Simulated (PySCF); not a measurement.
C$_{5}$H$_{3}$FOP$_{2}$: excited-state calculation

System: C$_{5}$H$_{3}$FOP$_{2}$.
Method: TDDFT PBE0/def2-SVPD, vertical, gas phase, core orbitals frozen in the response (PySCF 2.14.0).

The geometry comes from this level: GFN2-xTB.

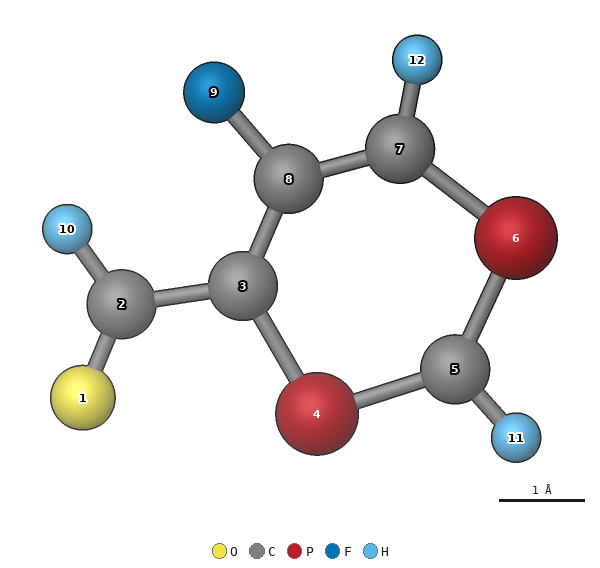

**Figure 1.** The input geometry (ball-and-stick view, seen on its broad side; atoms are numbered from 1 in the order of the input). Bond lengths as drawn: C–C 1.37 to 1.46 Å, C–F 1.36 Å, C–H 1.08 to 1.10 Å, C–O 1.21 Å and C–P 1.73 to 1.76 Å.

### Summary

| quantity | value |
| --- | --- |
| outcome | converged |
| total energy | −1048.949805 hartree |
| HOMO | −7.63 eV |
| LUMO | −3.29 eV |
| dipole moment | 2.90 D |
| mean polarisability | 111.11 a.u. |
| lowest singlet excitation | 2.94 eV |
| hardware | 1 CPU thread, shared host |
| wall time | 50 s |
| peak memory | 0.87 GiB |

### Input file
```
{"job": {"kind": "uv", "xc": "PBE0", "basis": "def2-SVPD", "nstates": 6, "ntriplets": 2}, "charge": 0, "multiplicity": 1}
O     -2.345214    -1.973309    -0.328587
C     -2.058651    -0.814658    -0.138852
C     -0.667509    -0.378737    -0.065909
P      0.434163    -1.730833    -0.284035
C      1.975533    -0.959119    -0.152394
P      2.453173     0.681623     0.114301
C      0.931220     1.506834     0.243045
C     -0.322884     0.952283     0.151513
F     -1.353758     1.820860     0.291840
H     -2.831326    -0.039370    -0.013116
H      2.813951    -1.641360    -0.259448
H      0.972501     2.575100     0.415615
```

The first line tells a small driver script what to run in PySCF; the rest is the geometry in Å.

Run as:
```bash
OMP_NUM_THREADS=1 python <driver script> task.json out
```

### Log
```
coarse grid: 12712 points
cycle   1  E = -1048.6642591632  dE =  1.596e+00  |g| = 8.513e-01  |ddm| = 7.398e+00
cycle   2  E = -1048.1182841883  dE =  5.460e-01  |g| = 1.812e+00  |ddm| = 4.737e+00
cycle   3  E = -1048.8083739527  dE = -6.901e-01  |g| = 2.033e-01  |ddm| = 3.895e+00
cycle   4  E = -1048.8153861700  dE = -7.012e-03  |g| = 1.024e-01  |ddm| = 4.451e-01
cycle   5  E = -1048.8178185478  dE = -2.432e-03  |g| = 1.899e-02  |ddm| = 2.002e-01
cycle   6  E = -1048.8178942916  dE = -7.574e-05  |g| = 9.910e-03  |ddm| = 4.970e-02
cycle   7  E = -1048.8179209876  dE = -2.670e-05  |g| = 2.756e-03  |ddm| = 2.190e-02
cycle   8  E = -1048.8179226571  dE = -1.670e-06  |g| = 1.124e-03  |ddm| = 5.584e-03
final grid: 118824 points
cycle   9  E = -1048.9497713812  dE = -1.210e-05  |g| = 1.225e-02  |ddm| = 1.192e-01
cycle  10  E = -1048.9496603599  dE =  1.110e-04  |g| = 2.534e-02  |ddm| = 5.292e-02
cycle  11  E = -1048.9498044735  dE = -1.441e-04  |g| = 2.033e-03  |ddm| = 3.947e-02
cycle  12  E = -1048.9498054520  dE = -9.784e-07  |g| = 3.444e-04  |ddm| = 3.582e-03
cycle  13  E = -1048.9498054786  dE = -2.666e-08  |g| = 1.653e-04  |ddm| = 1.209e-03
cycle  14  E = -1048.9498054853  dE = -6.678e-09  |g| = 7.031e-05  |ddm| = 4.309e-04
cycle  15  E = -1048.9498054867  dE = -1.386e-09  |g| = 2.514e-05  |ddm| = 1.804e-04
cycle  16  E = -1048.9498054869  dE = -1.583e-10  |g| = 5.651e-06  |ddm| = 5.347e-05
```

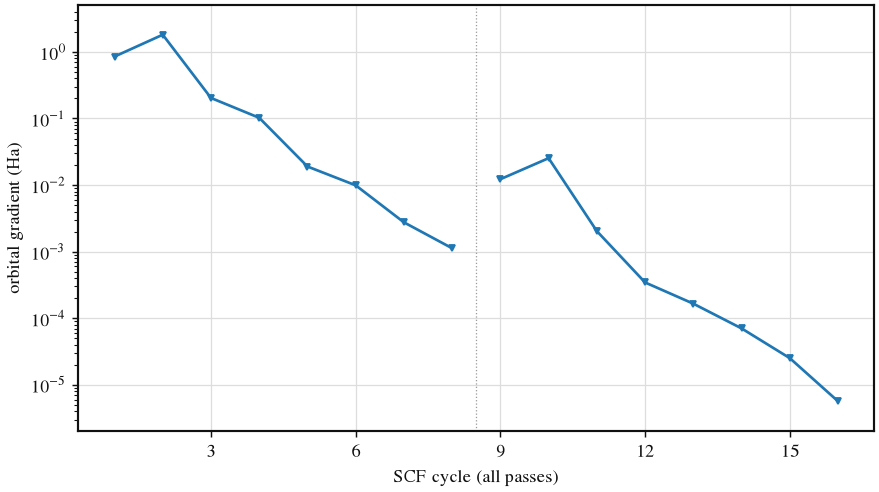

**Figure 2.** Convergence of the self-consistent field: orbital gradient against the SCF cycle. The dotted line marks the change from a coarse to the final integration grid. The first 8 cycles use a coarse grid, the final grid takes over at cycle 9, and the field converges after 16 cycles in all.

```
converged SCF energy = -1048.9498054869

Static polarisability (au): isotropic 111.106, principal 64.158 117.191 151.969

Singlet excitations
state   eV       nm        f      main configurations
  1   2.9358    422.3   0.00335   H->L 0.91
  2   3.5564    348.6   0.00762   H-2->L 0.91
  3   3.9299    315.5   0.01559   H-3->L 0.65, H-1->L+1 0.21, H-1->L 0.13
  4   4.1555    298.4   0.14525   H-1->L 0.82, H-3->L 0.09
  5   4.1810    296.5   0.00030   H->L+1 0.94
  6   4.7068    263.4   0.00002   H-2->L+1 0.86

Triplet excitations (Tamm-Dancoff, eV): 2.4828 2.5568
```

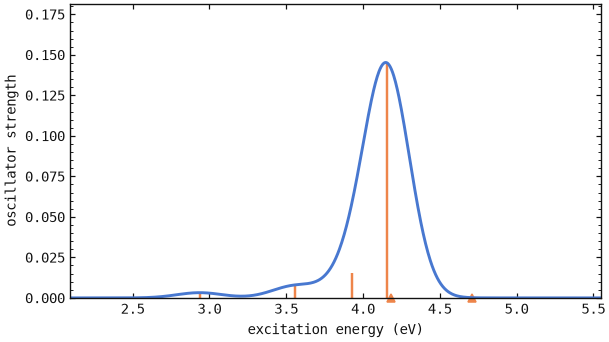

**Figure 3.** Computed excitations as sticks (degenerate states added up, dark ones marked on the axis), with a Gaussian envelope of 0.35 eV full width at half maximum, scaled to the tallest. Of the 6 states the lowest lies at 2.94 eV (f = 0.003); the strongest line is at 4.16 eV, or 298 nm (f = 0.145).

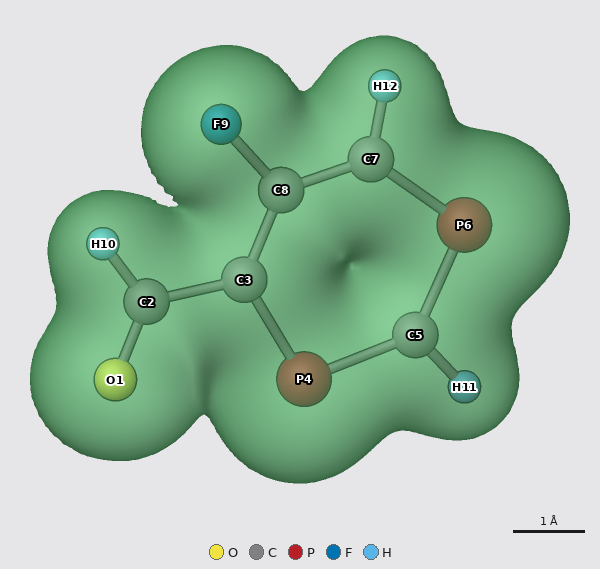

**Figure 4.** Isosurface of the electron density at 0.1 e/Å³ (green), seen at a tilt. At this value the surface is in one piece. On the grid the lowest density along these lines, outside the cores, is 2.8 e/Å³ (C–O, 1.21 Å), 1.7 e/Å³ (C–F, 1.36 Å), 2.2 e/Å³ (C–C, 1.37 Å) and 1.1 e/Å³ (C–P, 1.73 Å).

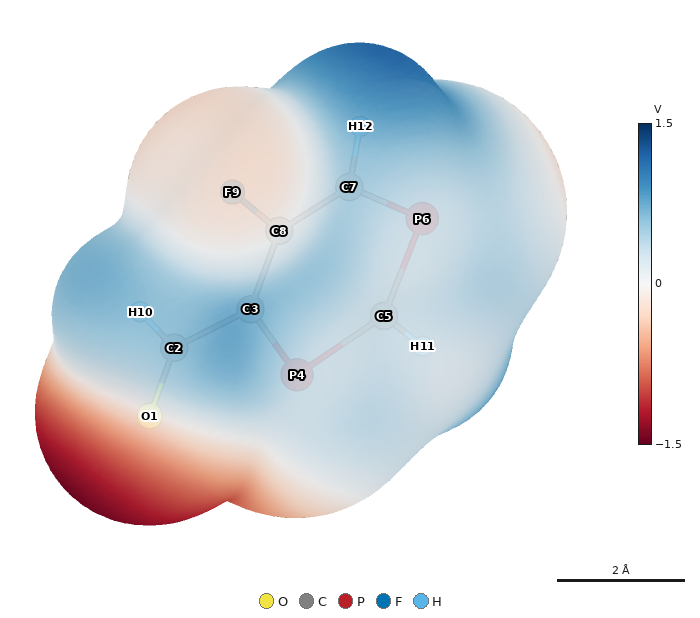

**Figure 5.** The electrostatic potential painted on the density surface at 0.001 e/bohr³, seen at a tilt; the colour scale runs from red (negative) to blue (positive). A positive charge is drawn to the negative regions and a negative charge to the positive ones. Its dipole moment is 2.90 D.

Hardware: one thread of Arm Neoverse V1. The machine was shared with other jobs.
